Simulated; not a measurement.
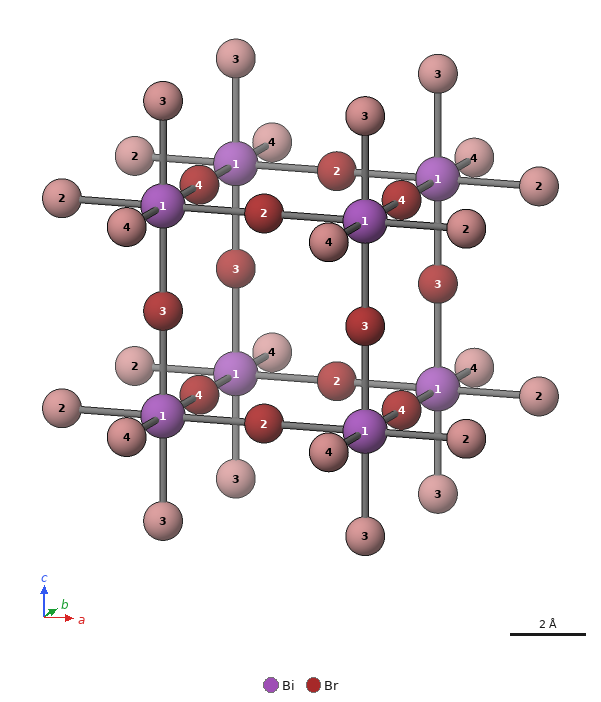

Fig. 1: The input geometry (ball-and-stick view of the cell of the calculation, seen slightly off an axis; neighbours outside the cell are drawn fainter; atoms are numbered from 1 in the order of the input). An atom can appear more than once, as a periodic image. Near neighbours in the periodic cell (some may lie outside the picture): Bi has 6 Br at 2.87 Å; Br has 2 Bi at 2.87 Å.

# Run report: BiBr₃, single-point calculation

BiBr₃ (Pm-3m, 4 atoms in the cell), computed with DFT, PBE, plane waves, PAW, no spin polarisation.

The structure was built on a prototype by a generator; it need not be a known phase. Some settings of this run were made unusual or wrong on purpose. Figures and captions count atoms from 1; the log counts them from 0 in places.

The program's output:
```
band count auto-derived: 37 (N_el = 36.0; filled up to band 18; 22 by the electrons, moments and atoms)
Engine: dft, aarch64-unknown-linux-gnu
Pseudopotentials: kind: paw
Pseudopotential: Bi, paw, valence charge 15, recommended cutoff 420 eV (normal), Bi.paw
Pseudopotential: Br, paw, valence charge 7, recommended cutoff 420 eV (normal), Br.paw
Functional definition: PBE
  parameter kappa = 0.804
  parameter beta = 0.06672455060314922
  exchange = pbe_x(kappa = kappa, mu = beta*pi^2/3)
  correlation = pbe_c(beta = beta)
Crystal: 4 atoms, lattice volume = 188.666 Å³
Basis set: ecut = 420 eV, 3743 PW (Γ), exchange–correlation on 80×80×80 points (8 copies of the dense FFT grid, shifted against one another)
Bands: 37, of which v1, the nominal top of the filled ones, is band 18 counted from 1 (17 counted from 0)
Symmetry: 48 space group operations
Space group: Pm-3m (ITA 221), of the structure as read, at distance tolerance 5.7e-5 Å
k-points: 20 of 216
Non-local potential: Bi, projectors of the file, l = 0: 2, l = 1: 2, l = 2: 2, l = 3: 2
Non-local potential: Br, projectors of the file, l = 0: 2, l = 1: 2, l = 2: 2
PAW form: soft (Blöchl's): semilocal exchange-correlation on the pseudo side does not see the compensation charge
PAW one-centre angular grid: Bi, 590 points (default); XC on 64 Gauss nodes
PAW one-centre angular grid: Br, 110 points (default); XC on 64 Gauss nodes
Initial density: superposition of atomic densities (neutral atoms: chi_scale 0, normalization atom), corrected by the library's trained network
Initial wavefunctions: pseudopotential atomic-orbital guess
Functional: x = pbe(κ = 0.804, μ = 0.2195149727645171), c = pbe(β = 0.06672455060314922)
SCF iter   1: F=—  HF=-20747.796226 eV  |F-HF|=—  |Δ(HF+E_count)|=         —  Δρ=1.80e-3  dr2=1.25e-2  ethr=1.77e-3  ⟨swp⟩=8.9  Hψ=4435  notcnv=0
preconditioner: auto → LDOS  [metal: Δε(μ)=0.822 eV  Ē_g=14.389 eV  σ=2.000 eV  W_gap=0.34  n_scr=26 (ndim 8)  ℏωp=13.8 eV  f_vac=0.277  D(μ)=1.83/eV (n_scr^D=6)  β→1.0]
SCF iter   2: F=—  HF=-20747.799989 eV  |F-HF|=—  |Δ(HF+E_count)|=   3.76e-3  S|Δr|=    0.00e0  Δρ=6.63e-4  dr2=8.02e-4  ethr=3.46e-5  ⟨swp⟩=2.4  Hψ=1221  notcnv=0
SCF iter   3: F=—  HF=-20747.799810 eV  |F-HF|=—  |Δ(HF+E_count)|=   1.79e-4  S|Δr|=    0.00e0  Δρ=1.40e-4  dr2=6.57e-5  ethr=2.23e-6  ⟨swp⟩=2.0  Hψ=963  notcnv=0
SCF iter   4: F=—  HF=-20747.799716 eV  |F-HF|=—  |Δ(HF+E_count)|=   9.34e-5  S|Δr|=    0.00e0  Δρ=2.74e-5  dr2=1.50e-6  ethr=1.83e-7  ⟨swp⟩=2.4  Hψ=1077  notcnv=0
SCF iter   5: F=-20747.799716 eV  HF=-20747.799716 eV  |F-HF|=7.12e-9  |Δ(HF+E_count)|=   5.06e-7  S|Δr|=    0.00e0  Δρ=6.10e-6  dr2=5.34e-8  ethr=5.24e-10  ⟨swp⟩=5.2  Hψ=2321  notcnv=0
SCF 1 converged in 5 iterations: F = -20747.799716 eV  dr2 = 5.34e-8
  greatest PAW one-centre occupation: 0.990 electrons in one spin orbital (limit 2), on the Bi atom at site 0 (counted from 0), in its partial waves of l = 2
```

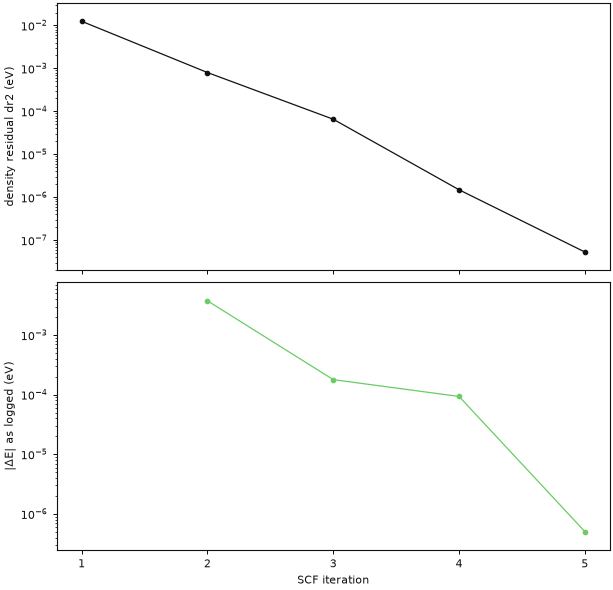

Fig. 2: Convergence of the self-consistent field: density residual dr2 and size of the energy change against the SCF iteration. The residual falls at every step.

```
SCF converged after 5 iterations
Stability not checked: this state was not tested for a lower state beside it, because cold or Methfessel-Paxton smearing, or corrected tetrahedra, fill the levels in a way that the test cannot read (fill_not_monotonic; see scf.lower_state_search)
Free energy (F): -20747.799716 eV
Harris-Foulkes:  -20747.799716 eV  (|F-HF|=7.12e-9)
Internal energy: -20748.829125 eV  (E = F + TS)
E sigma→0 (E₀):  -20748.057068 eV
Entropy (-TS):   1.029409 eV (257.352 meV/atom)
Fermi energy:    1.039031 eV
Step filling:    the computed levels leave a gap of 0.8570 eV = 0.4 smearing widths at the electron count; against every level under it full and every level over it empty, smearing changes F+E_penalty+E_count by +821.839 meV and its σ→0 estimate by +564.487 meV
--- Per-component energies (eV) ---
  E_band       = -345.591186
  E_kinetic    = 697.015770
  E_local      = -3472.599787  (includes V_loc(G=0)·N_el)
  E_nonlocal   = 773.626023
  E_hartree    = 1214.925196
  E_xc         = -942.694732
  E_vxc        = -451.898417  (∫ρ·V_xc dr)
  E_paw        = -17403.277108  (= ΣΔE_a)
  E_vpaw       = -321.583272  (= ΣTr[D̂ρ^β])
  E_aug_tail   = -0.000442  (compensation charges beyond the density's cutoff)
  E_ewald      = -1615.824044
  E_smearing   = 1.029409  (= −TS)
  E_closure    = 0.000000  (closes the sum)
  Σ components = -20747.799716   (vs F -20747.799716, Δ=0.00e0)
--- Forces (eV/Å), atoms counted from 1 ---
  atom   1  Bi    -0.00000000     0.00000000     0.00000000
  atom   2  Br     0.00000000    -0.00000000     0.00000000
  atom   3  Br     0.00000000     0.00000000    -0.00000000
  atom   4  Br     0.00000000    -0.00000000    -0.00000000
  max |Σ_I F_I| component: 1.61e-30 eV/Å
--- Stress (GPa, compression-positive) ---
       -0.225709       0.000000       0.000000
       -0.000000      -0.225709       0.000000
       -0.000000      -0.000000      -0.225709
  P = ⅓ Tr σ = -0.2257 GPa (-2.257 kbar)
```

This output came from the following input.

Input:
```yaml
crystal:
  lattice:
    - [5.7354140444, 0.0, 0.0]
    - [0.0, 5.7354140444, 0.0]
    - [0.0, 0.0, 5.7354140444]
  atoms:
    - { symbol: Bi, position: [0.0, 0.0, 0.0] }
    - { symbol: Br, position: [0.5, 0.0, 0.0] }
    - { symbol: Br, position: [0.0, 0.0, 0.5] }
    - { symbol: Br, position: [0.0, 0.5, 0.0] }
basis:
  ecutwfc: 420
  ecutrho_ratio: 4
kpoints:
  mp_grid: { grid: [6, 6, 6] }
hamiltonian:
  xc: pbe
scf:
  occupations: { method: methfessel_paxton, width: 2.0 }
  max_iter: 75
output:
  forces: true
  stress: true
```

Command:
```bash
dft run input.yaml --threads 2 --pin off --max-ram 2662MiB --backend cpu --events-out ev --progress --plain --runs-dir out
```

Outcome:

```json
{"quantity": "outcome", "value": "converged"}
{"quantity": "space group (tolerance 0.01 Å)", "value": "Pm-3m (221)"}
{"quantity": "electrons treated", "value": "36"}
{"quantity": "free energy", "value": "−20747.7997 eV"}
{"quantity": "Fermi energy", "value": "1.039 eV"}
{"quantity": "pressure", "value": "−0.23 GPa"}
{"quantity": "largest force (length of the vector)", "value": "under 0.001 eV/Å"}
{"quantity": "hardware", "value": "2 threads of Arm Neoverse V2, 24 GiB of memory available, shared host"}
{"quantity": "wall time", "value": "3 s (CPU time 5.8 s)"}
{"quantity": "peak memory", "value": "0.45 GiB"}
```

What went wrong:

The input was spoiled on purpose: a smearing of electronvolts (`scf.occupations`). So wide a smearing fills empty bands and washes out gaps and moments. The run converged all the same; its numbers are those of the faulty input and shouldn't be used.
